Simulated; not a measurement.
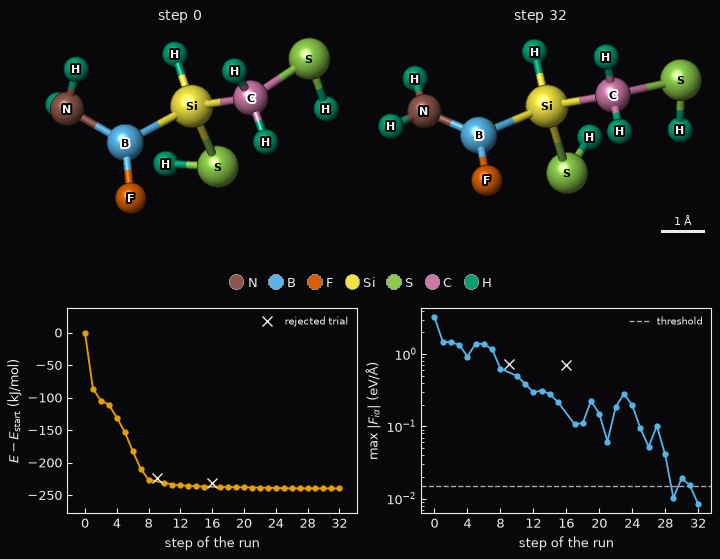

First and last geometry of a relaxation of CH7BFNS2Si, with the history of the run. A ball-and-stick model, seen from a free direction.

The run was meant to prepare an end point of a later path (torsion) calculation, from a guessed geometry; whether the relaxed structure still is that end point isn't judged here.

All numbers below come from RKS PBE0/6-31G.

Input file:
```yaml
crystal:
  periodic: [false, false, false]
  atoms:
    - { symbol: "N", position_ang: [-0.2031, -2.1085, -1.8439] }
    - { symbol: B, position_ang: [-0.8215, -0.8523, -1.1368] }
    - { symbol: F, position_ang: [-2.0842, -0.2518, -1.6057] }
    - { symbol: Si, position_ang: [0.1824, -0.0835, 0.3922] }
    - { symbol: S, position_ang: [-1.1789, -0.1891, 2.0927] }
    - { symbol: C, position_ang: [0.5658, 1.6961, 0.0235] }
    - { symbol: S, position_ang: [1.6176, 2.3554, 1.3692] }
    - { symbol: H, position_ang: [0.7506, -1.7965, -2.1791] }
    - { symbol: H, position_ang: [-0.1525, -2.809, -1.1057] }
    - { symbol: H, position_ang: [1.3306, -0.8712, 0.6792] }
    - { symbol: H, position_ang: [-1.265, -1.5854, 2.0671] }
    - { symbol: H, position_ang: [1.1624, 1.7207, -0.9052] }
    - { symbol: H, position_ang: [-0.4038, 2.3157, -0.1041] }
    - { symbol: H, position_ang: [0.4867, 2.4301, 2.2854] }
basis:
  gaussian: { orbitals: "6-31G" }
hamiltonian:
  xc: pbe0
relax:
  f_tol: 0.015
  max_steps: 40
```

Launched with:
```bash
dft run input.yaml --threads 1 --pin off --max-ram 2048MiB --backend cpu --events-out ev --progress --plain --runs-dir out
```

Read the history and describe the run.

Answer. It converged. After 30 accepted moves (32 points after the start) the energy has fallen by 239.6 kJ/mol. The largest force component goes from 3.3 to 0.0084 eV/Å. The line search rejected the trial steps at points 9, 16 of the run, counted from 0. The largest move after the best rigid fit is that of H8, 1.71 Å. By element the largest moves are H 1.71 Å, S 0.62 Å, F 0.55 Å, B 0.28 Å, C 0.14 Å, N 0.11 Å. Near-neighbour distances that change, for instance: N1–B2 1.569 → 1.391 Å, B2–F3 1.475 → 1.384 Å, Si4–H10 1.422 → 1.507 Å, S7–H14 1.457 → 1.379 Å. Bond angles that change, for instance: B2–N1–H9 104.1° → 123.0°, B2–N1–H8 105.2° → 122.1°, N1–B2–Si4 117.3° → 123.2°. Among other motions, groups turn about Si4–S5 by about 90°.

Time and hardware: the PBE0/6-31G relaxation behind this (14 atoms in its input) took 3.7 min on one thread of Intel Xeon Platinum 8488C (Sapphire Rapids), with a peak memory of 0.26 GiB. The host was shared with other jobs. The program was a development build.
